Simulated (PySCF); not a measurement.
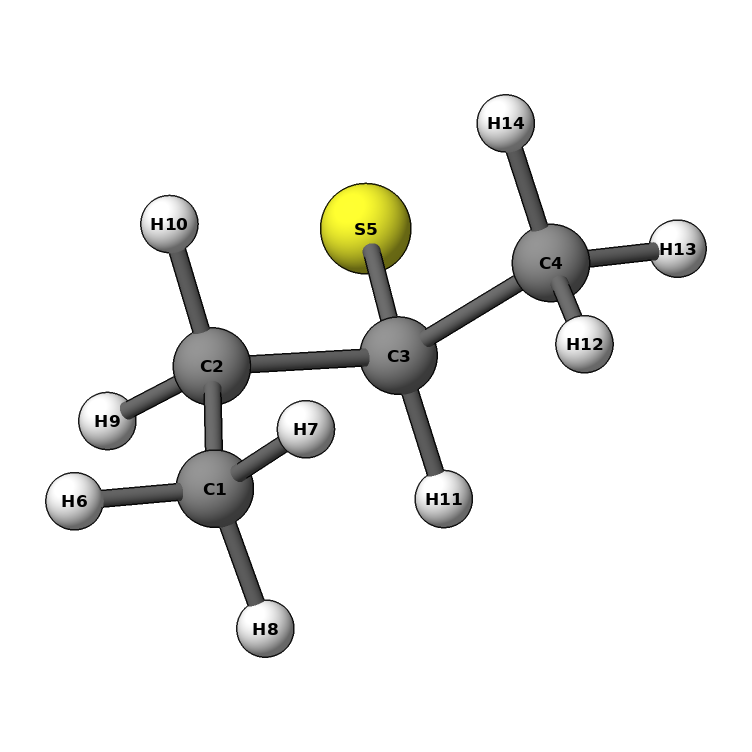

The questions are on isotropic NMR shieldings of the H atoms. The species has charge −1 and is a spin singlet. The computed structure is the end point of a GFN2-xTB optimisation. No frequency run is at hand to confirm it as a minimum. Properties computed with GIAO PBE0/pcSseg-1 NMR shielding, non-relativistic, gas phase (PySCF 2.14.0).

Which H atom is the most shielded (lowest chemical shift)?

Answer. H14 (31.44 ppm).

Which H atom is the least shielded (highest chemical shift)?

Answer. H11 (28.75 ppm).

How wide is the range of H shifts?

Answer. 2.69 ppm.

List the isotropic NMR shieldings of the H atoms.

```json
{"atom": "H6", "σ (ppm)": "31.01"}
{"atom": "H7", "σ (ppm)": "31.14"}
{"atom": "H8", "σ (ppm)": "31.20"}
{"atom": "H9", "σ (ppm)": "29.54"}
{"atom": "H10", "σ (ppm)": "30.88"}
{"atom": "H11", "σ (ppm)": "28.75"}
{"atom": "H12", "σ (ppm)": "30.14"}
{"atom": "H13", "σ (ppm)": "30.29"}
{"atom": "H14", "σ (ppm)": "31.44"}
```

Cost: the PBE0/pcSseg-1 NMR shielding run behind this (14 atoms in its input) took 9.2 s of wall time on one thread (processor not recorded).
